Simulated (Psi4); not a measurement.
Excited-state calculation, with input and output: TiH₄ (part 3 of 3)

The same run, continued: TiH₄, SMILES [H][Ti]([H])([H])[H]; EOM-CC2/def2-SV(P), RHF, ZORA (Psi4 1.11). The geometry comes from this level: GFN2-xTB.

Geometry of the input (Å):
```
Ti -0.0000  -0.0002  -0.0001
H  0.0110  -0.0168  1.7310
H  1.6289  0.0104  -0.5863
H  -0.8243  1.4165  -0.5575
H  -0.8156  -1.4099  -0.5870
```

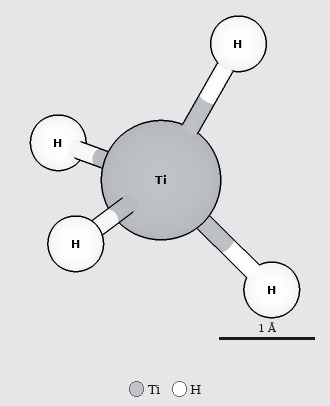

Figure 1. The structure (ball-and-stick view, seen at a tilt). Sticks mark near contacts.

What the program printed, continued
```
                 1            2            3            4

    1    1.0000000   -0.0000000   -0.0000000   -0.0000000
    2    0.0000000    1.0000000    0.0000000   -0.0000000
    3    0.0000000    0.0000000    1.0000000    0.0000000
    4    0.0000000   -0.0000000    0.0000000    1.0000000

	<L|R> overlap matrix with RHF quantities (-99 => 0 by symmetry)

                 1            2            3            4

    1    1.0000000   -0.0000000   -0.0000000    0.0000000
    2    0.0000000    1.0000000   -0.0000000    0.0000000
    3    0.0000000   -0.0000000    1.0000000    0.0000000
    4    0.0000000    0.0000000   -0.0000000    1.0000000

	Projections for excited state, irrep A, root 0:
	<0|Le^(-T)|0><0|Re^T|0>  =   -0.0000000000
	<0|Le^(-T)|S><S|Re^T|0>  =    0.9483351068
	<0|Le^(-T)|D><D|Re^T|0>  =    0.0516648932
	Sum of above             =    1.0000000000
	Approx. excitation level =    1.0516648932

	Projections for excited state, irrep A, root 1:
	<0|Le^(-T)|0><0|Re^T|0>  =   -0.0000000000
	<0|Le^(-T)|S><S|Re^T|0>  =    0.9483484845
	<0|Le^(-T)|D><D|Re^T|0>  =    0.0516515155
	Sum of above             =    1.0000000000
	Approx. excitation level =    1.0516515155

	Projections for excited state, irrep A, root 2:
	<0|Le^(-T)|0><0|Re^T|0>  =    0.0000000000
	<0|Le^(-T)|S><S|Re^T|0>  =    0.9483851056
	<0|Le^(-T)|D><D|Re^T|0>  =    0.0516148944
	Sum of above             =    1.0000000000
	Approx. excitation level =    1.0516148944

			**************************
			*                        *
			*        CCDENSITY       *
			*                        *
			**************************

	Input parameters:
	-----------------
	Wave function    = EOM_CC2
	Reference wfn    =   RHF
	Dertype          = 0
	Tolerance        = 1.0e-14
	Cache Level      = 2
	AO Basis         = No
	OPDM Only        = Yes
	Relax OPDM       = No
	Compute Xi       = No
	Use Zeta         = No
	Xi connected     = Yes
	Compute NO       = No

	Nuclear Rep. energy (wfn)     =   28.021838281682800
	SCF energy          (wfn)     = -856.885799473668726
	Reference energy    (file100) = -856.885799473668953
	CC2 energy          (CC_INFO) =   -0.248597567090276
	Total CC2 energy    (CC_INFO) = -857.134397040759268
	Number of States = 4

	Ground?  State     EOM Energy       R0
	  Yes     0  A    0.0000000000   1.00000000
	   No     1  A    0.1218835666  -0.00000010
	   No     2  A    0.1218952724  -0.00000003
	   No     3  A    0.1219210624   0.00000000
DDoing transition

	Oscillator Strength for 1  A
	                              X    	       Y    	       Z
	<0|mu_e|n>              -0.00019891 	  0.00005754 	 -0.00015029
	<n|mu_e|0>              -0.00022648 	  0.00006020 	 -0.00016142
	Dipole Strength          0.00000007
	Oscillator Strength      0.00000001
	Einstein A Coefficient   2.82249030e+00
	Einstein B Coefficient   8.85417555e+12
Doing transition

	Length-Gauge Rotational Strength for 1  A
	                              X    	       Y    	       Z
	<0|mu_e|n>              -0.00019891 	  0.00005754 	 -0.00015029
	<n|mu_m|0>              -0.92492705 	 -0.21681918 	 -0.67370603
	<0|mu_m|n>*             -0.86020152 	 -0.20165635 	 -0.62655746
	<n|mu_e|0>*             -0.00022648 	  0.00006020 	 -0.00016142

	Rotational Strength (au)                  0.00027829
	Rotational Strength (10^-40 esu^2 cm^2)   0.13119680

	Velocity-Gauge Rotational Strength for 1  A
	                              X    	       Y    	       Z
	<0|mu_e|n>              -0.00000570 	 -0.00000941 	  0.00001486
	<n|mu_m|0>              -0.92492705 	 -0.21681918 	 -0.67370603
	<0|mu_m|n>*             -0.86020152 	 -0.20165635 	 -0.62655746
	<n|mu_e|0>*             -0.00001060 	 -0.00000767 	  0.00001131

	Rotational Strength (au)                  0.00000360
	Rotational Strength (10^-40 esu^2 cm^2)   0.00169786
Doing transition
DDoing transition

	Oscillator Strength for 2  A
	                              X    	       Y    	       Z
	<0|mu_e|n>               0.00011764 	 -0.00021389 	 -0.00027153
	<n|mu_e|0>               0.00013114 	 -0.00024314 	 -0.00029848
	Dipole Strength          0.00000015
	Oscillator Strength      0.00000001
	Einstein A Coefficient   5.76023887e+00
	Einstein B Coefficient   1.80647119e+13
Doing transition

	Length-Gauge Rotational Strength for 2  A
	                              X    	       Y    	       Z
	<0|mu_e|n>               0.00011764 	 -0.00021389 	 -0.00027153
	<n|mu_m|0>              -0.58802836 	  0.85245960 	  0.53322449
	<0|mu_m|n>*             -0.54688068 	  0.79281863 	  0.49591841
	<n|mu_e|0>*              0.00013114 	 -0.00024314 	 -0.00029848

	Rotational Strength (au)                 -0.00040440
	Rotational Strength (10^-40 esu^2 cm^2)  -0.19065132

	Velocity-Gauge Rotational Strength for 2  A
	                              X    	       Y    	       Z
	<0|mu_e|n>              -0.00000241 	 -0.00000492 	  0.00001284
	<n|mu_m|0>              -0.58802836 	  0.85245960 	  0.53322449
	<0|mu_m|n>*             -0.54688068 	  0.79281863 	  0.49591841
	<n|mu_e|0>*              0.00000050 	 -0.00001042 	  0.00000693

	Rotational Strength (au)                 -0.00000422
	Rotational Strength (10^-40 esu^2 cm^2)  -0.00199159
Doing transition
DDoing transition

	Oscillator Strength for 3  A
	                              X    	       Y    	       Z
	<0|mu_e|n>              -0.00008154 	 -0.00007180 	  0.00004645
	<n|mu_e|0>              -0.00008103 	 -0.00008352 	  0.00005410
	Dipole Strength          0.00000002
	Oscillator Strength      0.00000000
	Einstein A Coefficient   5.86845285e-01
	Einstein B Coefficient   1.83924057e+12
Doing transition

	Length-Gauge Rotational Strength for 3  A
	                              X    	       Y    	       Z
	<0|mu_e|n>              -0.00008154 	 -0.00007180 	  0.00004645
	<n|mu_m|0>              -0.39431598 	 -0.76412864 	  0.78654554
	<0|mu_m|n>*             -0.36674510 	 -0.71069239 	  0.73153200
	<n|mu_e|0>*             -0.00008103 	 -0.00008352 	  0.00005410

	Rotational Strength (au)                  0.00012610
	Rotational Strength (10^-40 esu^2 cm^2)   0.05944984

	Velocity-Gauge Rotational Strength for 3  A
	                              X    	       Y    	       Z
	<0|mu_e|n>               0.00002095 	 -0.00000480 	  0.00000426
	<n|mu_m|0>              -0.39431598 	 -0.76412864 	  0.78654554
	<0|mu_m|n>*             -0.36674510 	 -0.71069239 	  0.73153200
	<n|mu_e|0>*              0.00001919 	 -0.00000704 	  0.00000501

	Rotational Strength (au)                  0.00000155
	Rotational Strength (10^-40 esu^2 cm^2)   0.00073163
Doing transition
Doing transition

	                   Ground State -> Excited State Transitions

	                   Excitation Energy          OS       RS        RS     Einstein A
	State   (eV)    (cm^-1)    (nm)     (au)              (l,au)   (v,au)     (s^-1)
	 1  A   3.317   26750.4   373.8   0.121884   0.0000   0.0003   0.0000  2.822490E+00
	 2  A   3.317   26752.9   373.8   0.121895   0.0000  -0.0004  -0.0000  5.760239E+00
	 3  A   3.318   26758.6   373.7   0.121921   0.0000   0.0001   0.0000  5.868453E-01

Doing transition

	*********************************************************************
	*********************************************************************
	************                                             ************
	************ Excited State-Excited State Transition Data ************
	************                                             ************
	*********************************************************************
	*********************************************************************

	*** Computing <1 A|X{pq}}|2 A> (LEFT) Transition Density ***

		*** LTD Setup complete.
		***...density has been built...
		***...density has been sorted...

	*** Computing <2 A|X{pq}}|1 A> (RIGHT) Transition Density ***

		*** RTD Setup complete.
		***...density has been built...
		***...density has been sorted...

	*** 1A -> 2A transition densities complete.

	Oscillator Strength for 1  A to 2  A
	                              X    	       Y    	       Z
	<0|mu_e|n>              -0.24526211 	 -0.36556003 	  0.23316071
	<n|mu_e|0>              -0.24522886 	 -0.36558459 	  0.23318406
	Dipole Strength          0.24815782
	Oscillator Strength      0.00000194
	Einstein A Coefficient   8.52624206e-06
	Einstein B Coefficient   3.01924761e+19

	Length-Gauge Rotational Strength for 1  A to 2  A Transition
	                              X    	       Y    	       Z
	<p|mu_e|q>              -0.24526211 	 -0.36556003 	  0.23316071
	<q|mu_m|p>              -0.04632163 	 -0.08987113 	  0.09266254
	<p|mu_m|q>*             -0.04630708 	 -0.08988611 	  0.09266987
	<q|mu_e|p>*             -0.24522886 	 -0.36558459 	  0.23318406

	Rotational Strength (au)                  0.06582272
	Rotational Strength (10^-40 esu^2 cm^2)  31.03169685

	Velocity-Gauge Rotational Strength for 1  A
	                              X    	       Y    	       Z
	<p|mu_e|q>               0.00324268 	  0.00483734 	 -0.00308467
	<q|mu_m|p>              -0.04632163 	 -0.08987113 	  0.09266254
	<p|mu_m|q>*             -0.04630708 	 -0.08988611 	  0.09266987
	<q|mu_e|p>*             -0.00324622 	 -0.00483531 	  0.00308181

	Rotational Strength (au)                 -0.01007565
	Rotational Strength (10^-40 esu^2 cm^2)  -4.75010106

	*** Computing <1 A|X{pq}}|3 A> (LEFT) Transition Density ***

		*** LTD Setup complete.
		***...density has been built...
		***...density has been sorted...

	*** Computing <3 A|X{pq}}|1 A> (RIGHT) Transition Density ***

		*** RTD Setup complete.
		***...density has been built...
		***...density has been sorted...

	*** 1A -> 3A transition densities complete.

	Oscillator Strength for 1  A to 3  A
	                              X    	       Y    	       Z
	<0|mu_e|n>              -0.16440399 	  0.31647719 	  0.36139353
	<n|mu_e|0>              -0.16442331 	  0.31653612 	  0.36142686
	Dipole Strength          0.25782564
	Oscillator Strength      0.00000644
	Einstein A Coefficient   2.91136001e-04
	Einstein B Coefficient   3.13687246e+19

	Length-Gauge Rotational Strength for 1  A to 3  A Transition
	                              X    	       Y    	       Z
	<p|mu_e|q>              -0.16440399 	  0.31647719 	  0.36139353
	<q|mu_m|p>               0.06944042 	 -0.10055137 	 -0.06291379
	<p|mu_m|q>*              0.06945489 	 -0.10057395 	 -0.06291904
	<q|mu_e|p>*             -0.16442331 	  0.31653612 	  0.36142686

	Rotational Strength (au)                 -0.06598553
	Rotational Strength (10^-40 esu^2 cm^2)  -31.10845182

	Velocity-Gauge Rotational Strength for 1  A
	                              X    	       Y    	       Z
	<p|mu_e|q>               0.00217365 	 -0.00418681 	 -0.00477848
	<q|mu_m|p>               0.06944042 	 -0.10055137 	 -0.06291379
	<p|mu_m|q>*              0.06945489 	 -0.10057395 	 -0.06291904
	<q|mu_e|p>*             -0.00217185 	  0.00418130 	  0.00477492

	Rotational Strength (au)                  0.01003343
	Rotational Strength (10^-40 esu^2 cm^2)   4.73019377

	*** Computing <2 A|X{pq}}|3 A> (LEFT) Transition Density ***

		*** LTD Setup complete.
		***...density has been built...
		***...density has been sorted...

	*** Computing <3 A|X{pq}}|2 A> (RIGHT) Transition Density ***

		*** RTD Setup complete.
		***...density has been built...
		***...density has been sorted...

	*** 2A -> 3A transition densities complete.

	Oscillator Strength for 2  A to 3  A
	                              X    	       Y    	       Z
	<0|mu_e|n>              -0.42949607 	  0.09687887 	 -0.27135672
	<n|mu_e|0>              -0.42955504 	  0.09686494 	 -0.27135389
	Dipole Strength          0.26751007
	Oscillator Strength      0.00000460
	Einstein A Coefficient   9.82910723e-05
	Einstein B Coefficient   3.25469942e+19

	Length-Gauge Rotational Strength for 2  A to 3  A Transition
	                              X    	       Y    	       Z
	<p|mu_e|q>              -0.42949607 	  0.09687887 	 -0.27135672
	<q|mu_m|p>              -0.10921380 	 -0.02546897 	 -0.07964339
	<p|mu_m|q>*             -0.10924080 	 -0.02548549 	 -0.07964248
	<q|mu_e|p>*             -0.42955504 	  0.09686494 	 -0.27135389

	Rotational Strength (au)                  0.06605942
	Rotational Strength (10^-40 esu^2 cm^2)  31.14328793

	Velocity-Gauge Rotational Strength for 2  A
	                              X    	       Y    	       Z
	<p|mu_e|q>               0.00567869 	 -0.00127814 	  0.00358454
	<q|mu_m|p>              -0.10921380 	 -0.02546897 	 -0.07964339
	<p|mu_m|q>*             -0.10924080 	 -0.02548549 	 -0.07964248
	<q|mu_e|p>*             -0.00567292 	  0.00128017 	 -0.00358528

	Rotational Strength (au)                 -0.00957266
	Rotational Strength (10^-40 esu^2 cm^2)  -4.51296928

	                   Ground State -> Excited State Transitions

	                   Excitation Energy          OS       RS        RS     Einstein A
	State   (eV)    (cm^-1)    (nm)     (au)              (l,au)   (v,au)     (s^-1)
	 1  A   3.317   26750.4   373.8   0.121884   0.0000   0.0003   0.0000  2.822490E+00
	 2  A   3.317   26752.9   373.8   0.121895   0.0000  -0.0004  -0.0000  5.760239E+00
	 3  A   3.318   26758.6   373.7   0.121921   0.0000   0.0001   0.0000  5.868453E-01

	                   Excited State -> Excited State Transitions

	                        Excitation Energy          OS       RS        RS     Einstein A
	Transition   (eV)    (cm^-1)    (nm)     (au)              (l,au)   (v,au)     (s^-1)
	  1A->2A   0.000       2.6 3892353.9   0.000012   0.0000   0.0658  -0.0101  8.526242E-06
	  1A->3A   0.001       8.2 1215156.7   0.000037   0.0000  -0.0660   0.0100  2.911360E-04
	  2A->3A   0.001       5.7 1766705.8   0.000026   0.0000   0.0661  -0.0096  9.829107E-05
```

Standard output
```
total energy -857.01247598 hartree = -23320.49729 eV
```

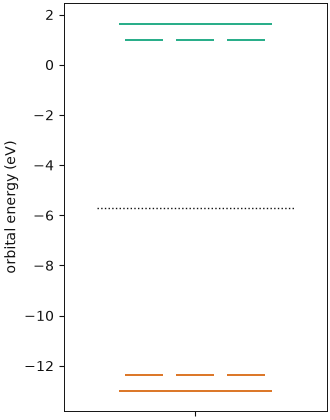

Figure 2. Orbital energies near the frontier (SCF reference); the dotted line parts filled from empty levels, and levels within 0.02 eV of each other stand side by side. Highest filled −12.37 eV, lowest empty 0.98 eV, 13.35 eV apart.

Results in brief

```json
{"quantity": "outcome", "value": "converged"}
{"quantity": "total energy", "value": "−857.134397 hartree"}
{"quantity": "SCF energy", "value": "−856.885799 hartree"}
{"quantity": "MP2 energy", "value": "−857.127634 hartree"}
{"quantity": "correlation energy", "value": "−0.248598 hartree"}
{"quantity": "basis functions", "value": "32"}
{"quantity": "T1 diagnostic", "value": "0.020"}
{"quantity": "HOMO of the SCF reference", "value": "−12.37 eV"}
{"quantity": "LUMO of the SCF reference", "value": "0.98 eV"}
{"quantity": "lowest excitation", "value": "3.32 eV"}
{"quantity": "wall time", "value": "8.1 s"}
{"quantity": "peak memory", "value": "0.34 GiB"}
```

Also noted for this run: large T1.

Hardware used: one thread of Intel Xeon Platinum 8375C (Ice Lake). The host was shared with other jobs.
